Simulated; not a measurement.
**Ligand exchange: SiH2(CH3)2 + C2H2FI → SiH(CH3)2I + C2H3F**

Gas-phase species: SiH2(CH3)2, singlet; C2H2FI `C=C(F)I`, singlet; SiH(CH3)2I, singlet; C2H3F `C=CF`, singlet. The partners trade H for I: Si–H and C–I bonds give way to Si–I and C–H.

Shapes, held fixed at every level: PBE0-D4/def2-TZVP. Programs: an electronic-structure code. The zero-point and thermal change to 298 K, harmonic and unscaled (PBE0-D4/def2-TZVP), is +9.3 kJ/mol.

| level | kind | ΔH(298 K) (kJ/mol) | less CCSD(T)/def2-TZVPP |
| --- | --- | --- | --- |
| HF/def2-SVP | Hartree–Fock | -164.8 | -25.1 |
| HF/def2-TZVPP | Hartree–Fock | -159.9 | -20.2 |
| SPW92/def2-TZVPP | LDA | -132.5 | +7.2 |
| PBE-D4/def2-TZVPP | GGA | -134.4 | +5.3 |
| B3LYP-D4/def2-TZVPP | global hybrid | -139.4 | +0.3 |
| r2SCAN0-D4/def2-TZVPP | global hybrid | -149.6 | -9.9 |
| wB97X-V/def2-TZVPP | range-separated hybrid | -142.6 | -2.9 |
| CCSD(T)/def2-TZVPP | coupled cluster or CI | -139.7 | 0.0 |

The highest level, CCSD(T)/def2-TZVPP, gives ΔH(298 K) = -139.7 kJ/mol; the levels span -164.8 to -132.5. The column of differences is taken from that level and isn't an error. No measured value is set beside it here. For atoms past krypton def2 sets carry core potentials with scalar relativity. Outer-core shells of I are correlated, in sets that cover them unevenly.

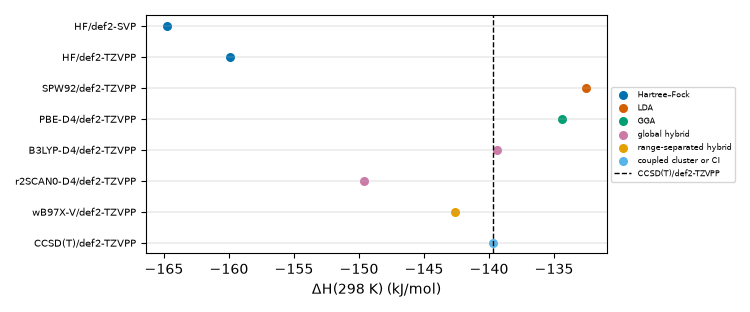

The values of the table, level by level.

Timing: 25 timed runs behind this (inputs of 6 to 11 atoms) needed 0.55 s to 3.8 min of wall time each (median 3.9 s), on 2 to 4 threads of Arm Neoverse V2 (where recorded). Among them: CCSD(T)/def2-SVP single point (3 runs), 0.65 to 7 s each; PBE0-D4/def2-TZVP vibrational analysis (4 runs), 30 s to 2.9 min each. Each time covers all that its run computed. Some hosts were shared with other jobs. The program was a development build.
